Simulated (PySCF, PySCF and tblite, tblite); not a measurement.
# C5H4F4: telling isomers apart by computed NMR, part 3 of 4

PySCF and tblite. Atoms count from 0.

## Step 12: The ensemble, isomer C: properties at PBE0/pcSseg-1

Job settings and geometry (Å):

```
{"job": {"study": "conf", "smiles": "F/C=C\\C=C\\C(F)(F)F", "search": {"seed": 8429, "n_embed": 60, "ff_keep": 14, "window": 2.5, "nmax": 6, "temps": [250, 298.15, 350], "t_ref": 298.15, "order": 0.001}, "level": {"nmr": {"xc": "PBE0", "basis": "pcSseg-1"}}, "kind": "conf"}, "charge": 0, "multiplicity": 1}
F      2.570886     1.735905     0.503703
C      2.626457     0.416711     0.313649
C      1.534346    -0.338984     0.221401
C      0.192979     0.182460     0.316088
C     -0.893710    -0.583232     0.223329
C     -2.281855    -0.044300     0.321387
F     -2.968615    -0.607729     1.334440
F     -2.997505    -0.296461    -0.792070
F     -2.334300     1.279005     0.515455
H      3.643274     0.058292     0.247507
H      1.658187    -1.399263     0.067622
H      0.096412     1.249081     0.470347
H     -0.850944    -1.650998     0.070609
```

Output:

```text
conformer  sym    E(xTB)   E(DFT)   G(298.15 K)  weight  dipole/D
    1     Cs      0.000    0.000    0.000   0.9764    3.648
    2     Cs      1.397    2.137    2.205   0.0236    3.815

mean shielding (ppm) by class
class atoms           250 K   298.15 K      350 K
  0 F  0            280.995    280.869    280.696
  1 C  1             22.962     22.939     22.907
  2 C  2             70.467     70.531      70.62
  3 C  3              51.02     51.043     51.075
  4 C  4             60.909     60.838      60.74
  5 C  5             54.334     54.331     54.328
  6 F  6,7,8        252.934     252.95    252.972
  7 H  9             24.728     24.726     24.724
  8 H  10            26.022     26.025     26.029
  9 H  11            24.171     24.182     24.198
 10 H  12            25.986     25.974     25.959
```

The search (ETKDG and KDG, MMFF94s, GFN2-xTB) embedded 60 structures, kept 2 distinct ones after the force field and 2 after xTB; 2 were carried on (window 2.5 kcal/mol at the search's own energies). Energies: PBE0/pcSseg-1 with D3(BJ).

Conformer by conformer (298 K):

```
no.  group  mirror pair  ΔE xTB  ΔE DFT    ΔG  weight (%)  μ (D)  C1–C2–C3–C4 (°)     A, B, C (GHz)
  1     Cs           no    0.00    0.00  0.00        97.6   3.65             -180  3.99, 0.65, 0.62
  2     Cs           no    1.40    2.14  2.21         2.4   3.81                1  3.32, 0.79, 0.72
```

Energies in kcal/mol. ΔG holds xTB vibrations and rotation, symmetry numbers and mirror pairs.

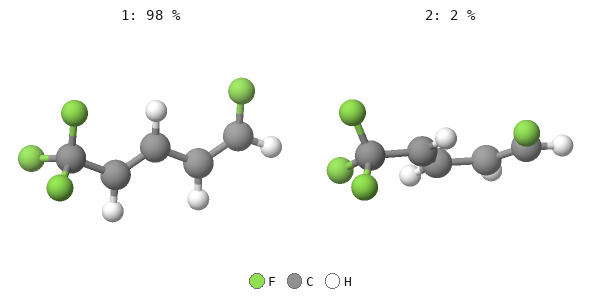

Conformers, most populated first.

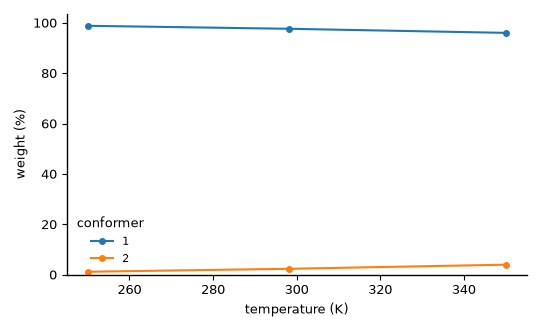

Weights against temperature.

How the weights hang on the way they are made:

```
                                  scheme    1   2  mean μ (D)
                         DFT free energy   98   2        3.65
            DFT energy, symmetry counted   97   3        3.65
                        DFT energy alone   97   3        3.65
            xTB energy, symmetry counted   91   9        3.66
                         xTB free energy   92   8        3.66
                   lowest conformer only  100   0        3.65
                           equal weights   50  50        3.73
conformers found from three starts alone  100   0        3.65
```

Shifts against references run at the same level (19F CFCl3 170.9, 1H TMS 31.72, 13C TMS 186.9 ppm of shielding), by class of atoms, at 298 K:

```
     atoms               environment   no. 1  no. 2  average
        C1                 alkene CH   163.9  165.9    164.0
        C3                 alkene CH   135.9  133.9    135.9
        C5                CF3 carbon   132.6  132.8    132.6
        C4                 alkene CH   125.9  132.0    126.1
        C2                 alkene CH   116.5  111.1    116.4
       H11  hydrogen on an alkene CH    7.56   6.62     7.54
        H9  hydrogen on an alkene CH    6.99   7.14     6.99
       H12  hydrogen on an alkene CH    5.72   6.67     5.74
       H10  hydrogen on an alkene CH    5.70   5.46     5.69
F6, F7, F8   fluorine of a CF3 group   -82.0  -83.3    -82.0
        F0          vinylic fluorine  -110.2  -99.5   -109.9
```

Effective distances for nuclear Overhauser effects, ⟨r⁻⁶⟩^(−1/6) over all pairs of two classes (Å): H9···H10 2.47; H10···H12 2.53; H10···H11 3.06; H11···H12 3.08; H9···H11 3.76; H9···H12 4.77.

## Step 13: GFN2-xTB relaxation, isomer D, conformer 1

Job settings and geometry (Å):

```
{"job": {"xc": "GFN2-xTB", "basis": "xTB", "kind": "relax"}, "charge": 0, "multiplicity": 1}
F      3.827700     0.363600     0.184500
C      2.537900     0.584200     0.544900
C      1.542300    -0.029400    -0.068400
C      0.148700     0.179100     0.280100
C     -0.865200    -0.441800    -0.337500
C     -2.313600    -0.276900    -0.021500
F     -2.998800     0.205100    -1.085700
F     -2.517200     0.581500     1.017200
F     -2.866800    -1.464500     0.320900
H      2.482800     1.271400     1.386300
H      1.764200    -0.701200    -0.894100
H     -0.067700     0.847800     1.115800
H     -0.678700    -1.118300    -1.158700
```

Output:

```text
step      E/eV     max force
  0    -860.71942    1.127
  1    -860.74914    0.889
  2    -860.76382    0.343
  3    -860.76921    0.136
  4    -860.77054    0.082
  5    -860.77111    0.070
  6    -860.77164    0.076
  7    -860.77206    0.075
  8    -860.77240    0.057
  9    -860.77273    0.049
 10    -860.77307    0.055
 11    -860.77337    0.042
 12    -860.77362    0.038
 13    -860.77362    0.038
 14    -860.77374    0.034
 15    -860.77401    0.030
 16    -860.77408    0.032
 17    -860.77426    0.038
 18    -860.77439    0.033
 19    -860.77453    0.029
 20    -860.77468    0.045
 21    -860.77488    0.051
 22    -860.77514    0.048
 23    -860.77549    0.057
 24    -860.77586    0.059
 25    -860.77613    0.042
 26    -860.77627    0.025
 27    -860.77633    0.021
 28    -860.77638    0.018
 29    -860.77642    0.013
 30    -860.77644    0.011
 31    -860.77646    0.008
 32    -860.77646    0.006
 33    -860.77647    0.006
 34    -860.77647    0.005
 35    -860.77648    0.005
 36    -860.77648    0.004
```

The energy fell by 0.057 eV, and the atoms moved 0.05 Å (root mean square).

GFN2-xTB relaxation, isomer D, conformer 2:

Job settings and geometry (Å):

```
{"job": {"xc": "GFN2-xTB", "basis": "xTB", "kind": "relax"}, "charge": 0, "multiplicity": 1}
F      3.666300     0.329300    -0.075100
C      2.315900     0.474300    -0.016700
C      1.559600    -0.509800     0.479100
C      0.114200    -0.429400     0.608800
C     -0.724800     0.051900    -0.302600
C     -2.212800     0.101900    -0.191800
F     -2.803400    -0.589900    -1.191300
F     -2.656100     1.381600    -0.262900
F     -2.655000    -0.414700     0.982100
H      2.005400     1.434500    -0.373100
H      2.026100    -1.412700     0.842300
H     -0.288100    -0.869200     1.538400
H     -0.351700     0.452500    -1.235900
```

Output:

```text
step      E/eV     max force
  0    -860.59633    1.119
  1    -860.63110    0.579
  2    -860.64044    0.435
  3    -860.64563    0.166
  4    -860.64741    0.089
  5    -860.64826    0.092
  6    -860.65012    0.121
  7    -860.65162    0.152
  8    -860.65332    0.158
  9    -860.65497    0.135
 10    -860.65664    0.091
 11    -860.65796    0.089
 12    -860.65904    0.082
 13    -860.66007    0.098
 14    -860.66110    0.086
 15    -860.66208    0.081
 16    -860.66293    0.078
 17    -860.66374    0.082
 18    -860.66467    0.079
 19    -860.66580    0.117
 20    -860.66698    0.121
 21    -860.66797    0.099
 22    -860.66878    0.083
 23    -860.66972    0.090
 24    -860.67103    0.104
 25    -860.67245    0.096
 26    -860.67359    0.100
 27    -860.67450    0.085
 28    -860.67517    0.058
 29    -860.67561    0.044
 30    -860.67589    0.039
 31    -860.67589    0.039
 32    -860.67598    0.031
 33    -860.67621    0.038
 34    -860.67629    0.034
 35    -860.67644    0.043
 36    -860.67660    0.035
 37    -860.67670    0.028
 38    -860.67684    0.030
 39    -860.67694    0.030
 40    -860.67703    0.037
 41    -860.67713    0.031
 42    -860.67728    0.042
 43    -860.67744    0.038
 44    -860.67757    0.031
 45    -860.67766    0.030
 46    -860.67776    0.030
 47    -860.67791    0.044
 48    -860.67810    0.049
 49    -860.67831    0.043
 50    -860.67853    0.044
 51    -860.67874    0.042
 52    -860.67892    0.042
 53    -860.67906    0.030
 54    -860.67916    0.027
 55    -860.67923    0.025
 56    -860.67929    0.022
 57    -860.67933    0.017
 58    -860.67936    0.015
 59    -860.67940    0.017
 60    -860.67944    0.020
 61    -860.67948    0.020
 62    -860.67954    0.017
 63    -860.67960    0.021
 64    -860.67967    0.020
 65    -860.67974    0.024
 66    -860.67981    0.024
 67    -860.67990    0.026
 68    -860.68001    0.029
 69    -860.68013    0.029
 70    -860.68023    0.023
 71    -860.68028    0.021
 72    -860.68034    0.020
 73    -860.68041    0.022
 74    -860.68049    0.024
 75    -860.68056    0.023
 76    -860.68064    0.026
 77    -860.68070    0.026
 78    -860.68076    0.018
 79    -860.68081    0.014
 80    -860.68085    0.015
 81    -860.68088    0.018
 82    -860.68093    0.015
 83    -860.68096    0.014
 84    -860.68097    0.009
 85    -860.68098    0.007
 86    -860.68099    0.006
 87    -860.68099    0.006
 88    -860.68100    0.006
 89    -860.68100    0.005
 90    -860.68101    0.005
 91    -860.68101    0.006
 92    -860.68102    0.007
 93    -860.68102    0.007
 94    -860.68103    0.007
 95    -860.68104    0.008
 96    -860.68106    0.011
 97    -860.68109    0.015
 98    -860.68115    0.022
 99    -860.68122    0.027
100    -860.68131    0.027
101    -860.68140    0.020
102    -860.68147    0.023
103    -860.68153    0.037
104    -860.68157    0.038
105    -860.68163    0.019
106    -860.68167    0.010
107    -860.68169    0.011
108    -860.68171    0.010
109    -860.68173    0.007
110    -860.68173    0.005
111    -860.68174    0.005
112    -860.68174    0.004
113    -860.68174    0.006
114    -860.68175    0.006
115    -860.68175    0.005
116    -860.68175    0.005
117    -860.68176    0.005
118    -860.68176    0.005
119    -860.68176    0.004
120    -860.68177    0.004
```

Relaxing gained 0.085 eV and moved the atoms by 0.26 Å on average (rms).

## Step 14: Shieldings, isomer D, conformer 1: PBE0/pcSseg-1

Job settings and geometry (Å):

```
{"job": {"xc": "PBE0", "basis": "pcSseg-1", "kind": "nmr", "pop": false}, "charge": 0, "multiplicity": 1}
F      3.801141     0.403128     0.230503
C      2.522533     0.582732     0.559211
C      1.540496    -0.038660    -0.087497
C      0.156689     0.149133     0.260460
C     -0.845484    -0.461968    -0.371482
C     -2.278690    -0.263078    -0.005329
F     -2.997913     0.221756    -1.035167
F     -2.459166     0.584655     1.016344
F     -2.872603    -1.418659     0.347957
H      2.403346     1.270470     1.384980
H      1.775508    -0.708251    -0.901753
H     -0.053964     0.824182     1.079188
H     -0.696281    -1.144954    -1.193584
```

Output:

```text
coarse grid: 12256 points
cycle   1  E = -591.3888320322  dE =  1.471e+00  |g| = 9.516e-01  |ddm| = 3.306e+00
cycle   2  E = -591.2449922736  dE =  1.438e-01  |g| = 1.382e+00  |ddm| = 1.221e+00
cycle   3  E = -591.5419908584  dE = -2.970e-01  |g| = 7.131e-02  |ddm| = 7.393e-01
cycle   4  E = -591.5426148799  dE = -6.240e-04  |g| = 4.778e-02  |ddm| = 8.249e-02
cycle   5  E = -591.5431109240  dE = -4.960e-04  |g| = 1.388e-02  |ddm| = 4.060e-02
cycle   6  E = -591.5431560431  dE = -4.512e-05  |g| = 3.533e-03  |ddm| = 1.402e-02
cycle   7  E = -591.5431587441  dE = -2.701e-06  |g| = 1.046e-03  |ddm| = 3.061e-03
final grid: 123944 points
cycle   8  E = -591.6227739497  dE = -5.287e-05  |g| = 7.489e-03  |ddm| = 3.096e-02
cycle   9  E = -591.6227670913  dE =  6.858e-06  |g| = 1.026e-02  |ddm| = 1.212e-02
cycle  10  E = -591.6227856511  dE = -1.856e-05  |g| = 1.130e-03  |ddm| = 7.003e-03
cycle  11  E = -591.6227858736  dE = -2.225e-07  |g| = 2.935e-04  |ddm| = 1.104e-03
cycle  12  E = -591.6227858853  dE = -1.172e-08  |g| = 1.546e-04  |ddm| = 2.999e-04
cycle  13  E = -591.6227858903  dE = -4.979e-09  |g| = 2.344e-05  |ddm| = 1.201e-04
cycle  14  E = -591.6227858904  dE = -1.232e-10  |g| = 8.360e-06  |ddm| = 2.607e-05
converged SCF energy = -591.6227858904

GIAO shielding tensors (ppm)
atom      isotropic    diamagn.    paramagn.     s11        s22        s33       span
  0 F      276.837     467.671    -190.834    177.127    252.806    400.577    223.449
  1 C       18.111     251.929    -233.818    -75.834     55.502     74.664    150.498
  2 C       67.966     254.136    -186.170    -24.075     79.445    148.527    172.603
  3 C       48.508     256.010    -207.502    -61.631     39.887    167.267    228.898
  4 C       60.313     257.655    -197.342    -36.526     80.331    137.135    173.661
  5 C       54.602     241.057    -186.455     51.822     54.882     57.102      5.280
  6 F      245.229     470.810    -225.582    158.372    240.650    336.664    178.291
  7 F      269.883     475.367    -205.484    182.189    275.879    351.582    169.392
  8 F      245.277     470.485    -225.208    158.435    240.684    336.711    178.276
  9 H       24.364      29.964      -5.600     21.882     23.179     28.032      6.150
 10 H       25.339      30.767      -5.428     23.430     23.432     29.154      5.723
 11 H       24.866      33.226      -8.360     21.568     22.835     30.196      8.627
 12 H       25.910      31.899      -5.988     24.014     24.547     29.170      5.155
```

Wall time 18 s (1 thread of Arm Neoverse V2, shared host).

In short: HOMO -7.44 eV, LUMO -1.61 eV; dipole 2.01 D.

## Step 15: Shieldings, isomer D, conformer 2: PBE0/pcSseg-1

Job settings and geometry (Å):

```
{"job": {"xc": "PBE0", "basis": "pcSseg-1", "kind": "nmr", "pop": false}, "charge": 0, "multiplicity": 1}
F      3.638410     0.305859    -0.078708
C      2.307795     0.368105    -0.133526
C      1.552186    -0.450634     0.592470
C      0.107013    -0.459956     0.605425
C     -0.689280     0.162875    -0.263562
C     -2.178866     0.104137    -0.177200
F     -2.724977    -0.429910    -1.286127
F     -2.721046     1.330667    -0.053043
F     -2.631954    -0.618126     0.855343
H      1.966469     1.144519    -0.802088
H      2.045796    -1.159701     1.241582
H     -0.343478    -1.044813     1.396853
H     -0.332453     0.747465    -1.095978
```

Output:

```text
coarse grid: 12256 points
cycle   1  E = -591.3850204452  dE =  1.471e+00  |g| = 9.509e-01  |ddm| = 3.319e+00
cycle   2  E = -591.2411898048  dE =  1.438e-01  |g| = 1.382e+00  |ddm| = 1.224e+00
cycle   3  E = -591.5372290222  dE = -2.960e-01  |g| = 8.862e-02  |ddm| = 7.526e-01
cycle   4  E = -591.5381417007  dE = -9.127e-04  |g| = 6.155e-02  |ddm| = 1.123e-01
cycle   5  E = -591.5390289124  dE = -8.872e-04  |g| = 1.454e-02  |ddm| = 5.486e-02
cycle   6  E = -591.5390778377  dE = -4.893e-05  |g| = 3.442e-03  |ddm| = 1.409e-02
cycle   7  E = -591.5390802454  dE = -2.408e-06  |g| = 1.023e-03  |ddm| = 3.268e-03
final grid: 123944 points
cycle   8  E = -591.6167201554  dE = -4.637e-05  |g| = 7.570e-03  |ddm| = 3.059e-02
cycle   9  E = -591.6167121408  dE =  8.015e-06  |g| = 1.053e-02  |ddm| = 1.289e-02
cycle  10  E = -591.6167323849  dE = -2.024e-05  |g| = 1.253e-03  |ddm| = 7.604e-03
cycle  11  E = -591.6167326738  dE = -2.889e-07  |g| = 3.239e-04  |ddm| = 1.226e-03
cycle  12  E = -591.6167326928  dE = -1.895e-08  |g| = 1.520e-04  |ddm| = 3.722e-04
cycle  13  E = -591.6167326980  dE = -5.291e-09  |g| = 2.940e-05  |ddm| = 1.266e-04
cycle  14  E = -591.6167326982  dE = -1.737e-10  |g| = 1.053e-05  |ddm| = 2.872e-05
converged SCF energy = -591.6167326982

GIAO shielding tensors (ppm)
atom      isotropic    diamagn.    paramagn.     s11        s22        s33       span
  0 F      279.838     468.785    -188.947    177.798    248.437    413.279    235.482
  1 C       20.643     254.227    -233.584    -76.249     57.332     80.846    157.095
  2 C       73.534     253.680    -180.145    -25.792     89.644    156.751    182.543
  3 C       50.095     255.278    -205.183    -65.985     47.348    168.923    234.909
  4 C       65.990     259.383    -193.393    -35.135     86.440    146.666    181.801
  5 C       54.460     241.179    -186.719     51.965     54.518     56.895      4.930
  6 F      244.571     471.329    -226.758    157.458    240.470    335.784    178.326
  7 F      245.657     471.525    -225.868    158.776    241.033    337.163    178.387
  8 F      270.285     474.064    -203.779    181.818    279.238    349.801    167.983
  9 H       23.952      31.313      -7.361     20.956     22.729     28.171      7.215
 10 H       25.626      29.181      -3.555     23.546     24.980     28.351      4.805
 11 H       24.954      31.795      -6.840     22.412     22.707     29.744      7.332
 12 H       25.669      33.335      -7.665     23.302     24.311     29.395      6.093
```

It took 19 s on 1 thread of Arm Neoverse V2, shared host.

Key values: HOMO -7.43 eV, LUMO -1.88 eV; dipole 1.82 D.

## Step 16: Averages, isomer D: properties at PBE0/pcSseg-1

Job settings and geometry (Å):

```
{"job": {"study": "conf", "smiles": "F/C=C/C=C/C(F)(F)F", "search": {"seed": 8429, "n_embed": 60, "ff_keep": 14, "window": 2.5, "nmax": 6, "temps": [250, 298.15, 350], "t_ref": 298.15, "order": 0.001}, "level": {"nmr": {"xc": "PBE0", "basis": "pcSseg-1"}}, "kind": "conf"}, "charge": 0, "multiplicity": 1}
F      3.801141     0.403128     0.230503
C      2.522533     0.582732     0.559211
C      1.540496    -0.038660    -0.087497
C      0.156689     0.149133     0.260460
C     -0.845484    -0.461968    -0.371482
C     -2.278690    -0.263078    -0.005329
F     -2.997913     0.221756    -1.035167
F     -2.459166     0.584655     1.016344
F     -2.872603    -1.418659     0.347957
H      2.403346     1.270470     1.384980
H      1.775508    -0.708251    -0.901753
H     -0.053964     0.824182     1.079188
H     -0.696281    -1.144954    -1.193584
```

Output:

```text
conformer  sym    E(xTB)   E(DFT)   G(298.15 K)  weight  dipole/D
    1     Cs      0.000    0.000    0.000   0.9942    2.014
    2     C1      2.184    3.664    3.047   0.0058    1.824

mean shielding (ppm) by class
class atoms           250 K   298.15 K      350 K
  0 F  0            276.842    276.854    276.879
  1 C  1             18.115     18.125     18.146
  2 C  2             67.976     67.998     68.044
  3 C  3             48.511     48.517      48.53
  4 C  4             60.324     60.346     60.393
  5 C  5             54.602     54.601       54.6
  6 F  6,7,8        253.463    253.463    253.463
  7 H  9             24.363     24.362     24.358
  8 H  10            25.339      25.34     25.343
  9 H  11            24.867     24.867     24.868
 10 H  12             25.91     25.909     25.907
```

The search (ETKDG and KDG, MMFF94s, GFN2-xTB) embedded 60 structures, kept 2 distinct ones after the force field and 2 after xTB; 2 were carried on (window 2.5 kcal/mol at the search's own energies). Energies: PBE0/pcSseg-1 with D3(BJ).

The conformers at 298 K:

```
no.  group  mirror pair  ΔE xTB  ΔE DFT    ΔG  weight (%)  μ (D)  C1–C2–C3–C4 (°)     A, B, C (GHz)
  1     Cs           no    0.00    0.00  0.00        99.4   2.01             -180  5.02, 0.55, 0.54
  2     C1          yes    2.18    3.66  3.05         0.6   1.82               13  4.35, 0.60, 0.58
```

Energies in kcal/mol. ΔG holds xTB vibrations and rotation, symmetry numbers and mirror pairs.

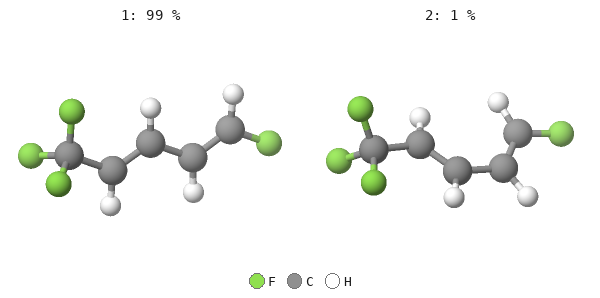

The conformers with their weights.

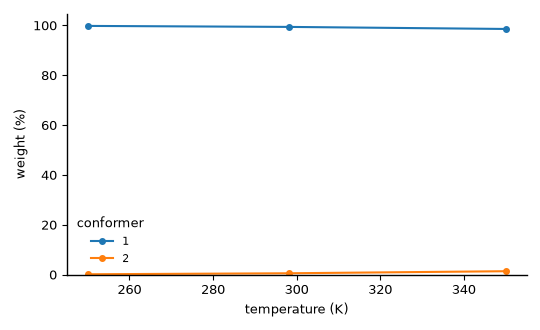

Weights against temperature.

How the weights hang on the way they are made:

```
                                  scheme    1   2  mean μ (D)
                         DFT free energy   99   1        2.01
            DFT energy, symmetry counted  100   0        2.01
                        DFT energy alone  100   0        2.01
            xTB energy, symmetry counted   95   5        2.00
                         xTB free energy   93   7        2.00
                   lowest conformer only  100   0        2.01
                           equal weights   50  50        1.92
conformers found from three starts alone  100   0        2.01
```

Shifts against references run at the same level (19F CFCl3 170.9, 1H TMS 31.72, 13C TMS 186.9 ppm of shielding), by class of atoms, at 298 K:

```
     atoms               environment   no. 1   no. 2  average
        C1                 alkene CH   168.8   166.3    168.8
        C3                 alkene CH   138.4   136.8    138.4
        C5                CF3 carbon   132.3   132.5    132.3
        C4                 alkene CH   126.6   120.9    126.6
        C2                 alkene CH   119.0   113.4    118.9
        H9  hydrogen on an alkene CH    7.35    7.76     7.36
       H11  hydrogen on an alkene CH    6.85    6.76     6.85
       H10  hydrogen on an alkene CH    6.38    6.09     6.38
       H12  hydrogen on an alkene CH    5.81    6.05     5.81
F6, F7, F8   fluorine of a CF3 group   -82.5   -82.6    -82.5
        F0          vinylic fluorine  -105.9  -108.9   -105.9
```

Effective distances for nuclear Overhauser effects, ⟨r⁻⁶⟩^(−1/6) over all pairs of two classes (Å): H9···H11 2.52; H10···H12 2.53; H11···H12 3.07; H9···H10 3.09; H10···H11 3.09; H9···H12 4.46.

(Continued in part 4 of 4.)
